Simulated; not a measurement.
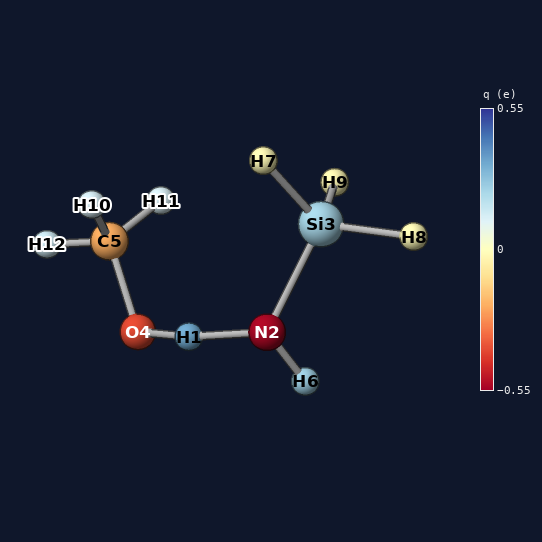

Atoms are coloured by their Mulliken charges. State: neutral, doublet. The geometry was computed by a saddle-point search with PBE0-D4/def2-TZVP. Properties computed with UKS PBE0-D4/def2-TZVP.

Which atom carries the highest charge (most positive or least negative)?

H1 (0.33 e).

And the lowest?

N2 (−0.53 e).

Give the Mulliken charges atom by atom.

```json
{"atom": "H1", "value (e)": "0.33"}
{"atom": "N2", "value (e)": "−0.53"}
{"atom": "Si3", "value (e)": "0.23"}
{"atom": "O4", "value (e)": "−0.39"}
{"atom": "C5", "value (e)": "−0.22"}
{"atom": "H6", "value (e)": "0.24"}
{"atom": "H7", "value (e)": "−0.02"}
{"atom": "H8", "value (e)": "−0.02"}
{"atom": "H9", "value (e)": "−0.02"}
{"atom": "H10", "value (e)": "0.12"}
{"atom": "H11", "value (e)": "0.12"}
{"atom": "H12", "value (e)": "0.15"}
```

Mulliken values depend strongly on the basis set and can even reverse the polarity of a bond.

Time and hardware: the PBE0-D4/def2-TZVP vibrational analysis behind this (12 atoms in its input) needed 41 s of wall time on 8 threads of AMD EPYC 9R45. Command: `dft run in.yaml --threads 8 --pin off --events-out ev --progress --plain --max-ram 19148MiB`. The host was shared with other jobs. The program was a development build.
